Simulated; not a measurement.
A series of calculations on C$_{3}$H$_{9}$FOSi

### Relaxation

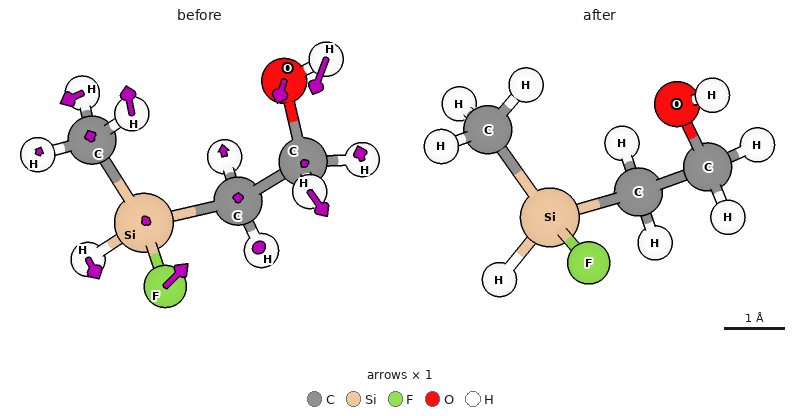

The structure of C₃H₉FOSi before (left) and after (right) a relaxation, at one scale. The purple arrows give the displacements, at their true length.

A ball-and-stick model, seen at a tilt.

The run was meant to prepare an end point of a later path (torsion) calculation, from a guessed geometry; whether the relaxed structure still is that end point isn't judged here.

Level of theory: RKS r2SCANh/6-31G. (no spin polarisation; force threshold 0.015 eV/Å; at most 40 steps)

Describe what moved and what it gained.

Answer. The largest move after the best rigid fit is that of an H atom, 0.95 Å. Largest moves by element: H 0.95 Å, F 0.69 Å, O 0.61 Å, C 0.24 Å, Si 0.20 Å. Near-neighbour distances that change, for instance: F–Si 1.589 → 1.709 Å, C–Si 1.828 → 1.907 Å, C–H 1.032 → 1.095 Å, C–H 1.144 → 1.091 Å. Bond angles that change, for instance: Si–C–C 117.1° → 109.3°, C–C–O 111.6° → 105.8°, H–C–H 104.3° → 109.6°. Among other motions, groups turn about C–Si by about 25°, C–C by about 20°. After 13 geometry steps the energy has fallen by 73.2 kJ/mol. The largest force component goes from 3.9 to 0.0082 eV/Å. The run took 2.4 min on 1 thread of Arm Neoverse V1, on a shared host, peak memory 0.21 GiB.

### Relaxation

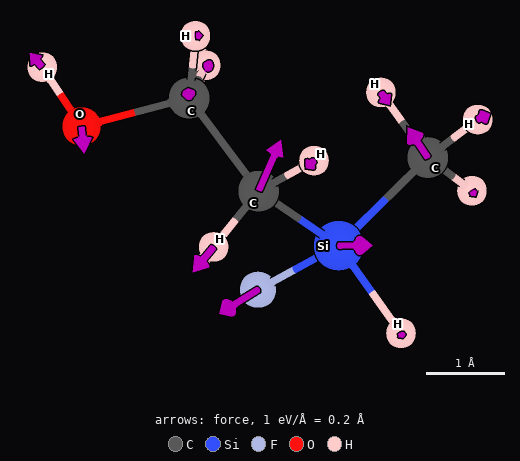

Starting geometry of C3H9FOSi with the computed forces as purple arrows. Style: ball-and-stick. Shown from a free direction.

The run was meant to prepare an end point of a later path (torsion) calculation, from a guessed geometry; whether the relaxed structure still is that end point isn't judged here.

These are results of an electronic-structure code, RKS r2SCANh/6-31G, not measurements.

The input:
```yaml
crystal:
  periodic: [false, false, false]
  atoms:
    - { symbol: C, position_ang: [0.3424, -0.6661, 1.9157] }
    - { symbol: Si, position_ang: [1.1221, -0.7276, 0.2593] }
    - { symbol: F, position_ang: [2.2672, 0.3726, 0.2013] }
    - { symbol: C, position_ang: [0.06, -0.375, -1.1861] }
    - { symbol: C, position_ang: [-0.6832, 0.9723, -1.1968] }
    - { symbol: O, position_ang: [-0.13298, 1.87257, -2.16906] }
    - { symbol: H, position_ang: [-0.0736, 0.3848, 2.093] }
    - { symbol: H, position_ang: [-0.5024, -1.3083, 1.9637] }
    - { symbol: H, position_ang: [0.996, -0.839, 2.7554] }
    - { symbol: H, position_ang: [1.7455, -2.0641, 0.1125] }
    - { symbol: H, position_ang: [0.5725, -0.4778, -2.076] }
    - { symbol: H, position_ang: [-0.7582, -1.1639, -1.1927] }
    - { symbol: H, position_ang: [-0.62259, 1.52138, -0.22098] }
    - { symbol: H, position_ang: [-1.74007, 0.8459, -1.47539] }
    - { symbol: H, position_ang: [-0.61249, 2.68711, -2.1287] }
basis:
  gaussian: { orbitals: "6-31G" }
hamiltonian:
  xc: r2scanh
relax:
  f_tol: 0.015
  max_steps: 40
```

Run as
```bash
dft run input.yaml --threads 1 --pin off --max-ram 2048MiB --backend cpu --events-out ev --progress --plain --runs-dir out
```

Question: Is this structure relaxed? If not, where do the atoms go?

Answer: It isn't relaxed: the largest force vector, on F3, is 4.31 eV/Å. The final displacements have little in common with the starting forces (cosine between the two patterns 0.02). H13 moves most after the best rigid fit: 1.42 Å. Largest moves by element: H 1.42 Å, O 1.37 Å, F 0.61 Å, C 0.54 Å, Si 0.13 Å. Some distances before and after: Si2–F3 1.589 → 1.703 Å, Si2–C4 1.828 → 1.908 Å, C4–H11 1.032 → 1.096 Å, C1–Si2 1.832 → 1.887 Å. Among the angles between lasting bonds that change: F3–Si2–C4 104.8° → 110.8°, C4–C5–O6 111.6° → 105.7°, C5–C4–H12 105.1° → 110.5°. Among other motions, groups turn about C4–C5 by about 55°, Si2–C4 by about 30°. After 14 accepted moves (15 points after the start) the energy has fallen by 87.0 kJ/mol. The largest force component goes from 3.7 to 0.015 eV/Å. The line search rejected the trial step at point 12 of the run, counted from 0. The run took 2.6 min on 1 thread of Arm Neoverse V1 (shared host), peak memory 0.23 GiB.

### Path

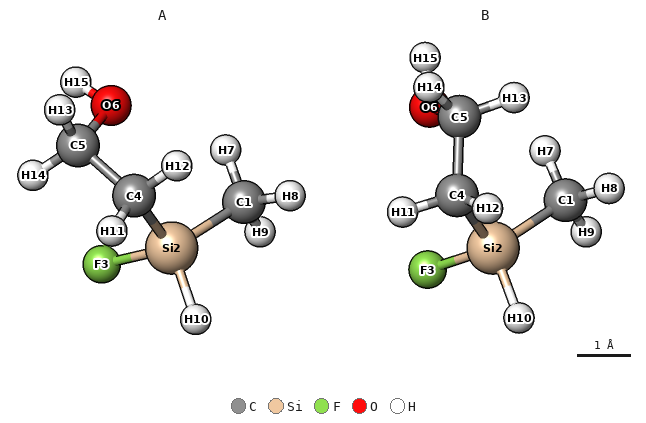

The two relaxed end points of a path for C$_{3}$H$_{9}$FOSi. The picture is a ball-and-stick view, seen from a free direction.

Method: RKS r2SCANh/6-31G.

Run with 7 movable images; climbing image; force threshold 0.05 eV/Å; iteration limit 21.

Start:
```xyz
15

C     0.1529   -0.8361    1.9504
Si    1.0383   -0.5636    0.3104
F     1.8856    0.9208    0.3328
C    -0.1135   -0.4684   -1.2060
C    -0.6430    0.9489   -1.3467
O    -1.2244    1.2855   -0.0517
H    -0.6241   -0.0786    2.0656
H    -0.3196   -1.8246    1.9566
H     0.8436   -0.7835    2.7962
H     2.0928   -1.6186    0.0911
H     0.4204   -0.7668   -2.1146
H    -0.9480   -1.1649   -1.0618
H    -1.4056    1.0172   -2.1340
H     0.1781    1.6350   -1.5863
H    -1.3553    2.2471    0.0275
```

End:
```xyz
15

C    -0.0192   -0.6824    1.8072
Si    1.1391   -0.6398    0.3185
F     2.3882    0.4849    0.5917
C     0.2243   -0.2552   -1.3110
C    -0.9592    0.6686   -1.0862
O    -0.4574    1.7577   -0.2617
H    -0.4916    0.2947    1.9276
H    -0.7974   -1.4393    1.6602
H     0.5229   -0.9268    2.7242
H     1.8545   -1.9580    0.1612
H     0.9361    0.2091   -2.0029
H    -0.1048   -1.1992   -1.7625
H    -1.7700    0.1365   -0.5673
H    -1.3528    1.0523   -2.0371
H    -1.1344    2.4460   -0.1325
```

What barrier does the band find between them, and by what path?

Answer. The energy climbs by 0.133 eV to image 5 and then falls by 0.054 eV, so the end point sits at +0.078 eV. The motion is a rotation about the C4–C5 bond by about 105°, with a turn of about 55° about Si2–C4. No bond forms or breaks between the ends. Bond angles that change up to the highest image, for instance: F3–Si2–C4 105.5° → 110.6°, C4–Si2–H10 110.0° → 104.9°. The band converged in 9 iterations. The largest component of the band force went from 5.5 to 0.037 eV/Å. The climbing image converged on the top of the path. Its vibrational analysis gives one imaginary mode (107i cm⁻¹), as a transition state must have.

Energies of the converged images:

```tsv
image	path (Å)	E (eV)
0	0.00	0.000
1	0.47	0.012
2	0.93	0.048
3	1.40	0.090
4	1.87	0.121
5	2.34	0.133
6	2.83	0.121
7	3.33	0.094
8	3.83	0.078
```

The geometry at the top of the path:

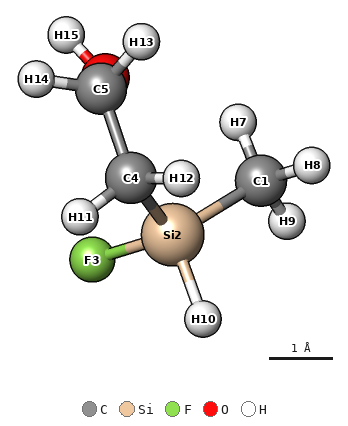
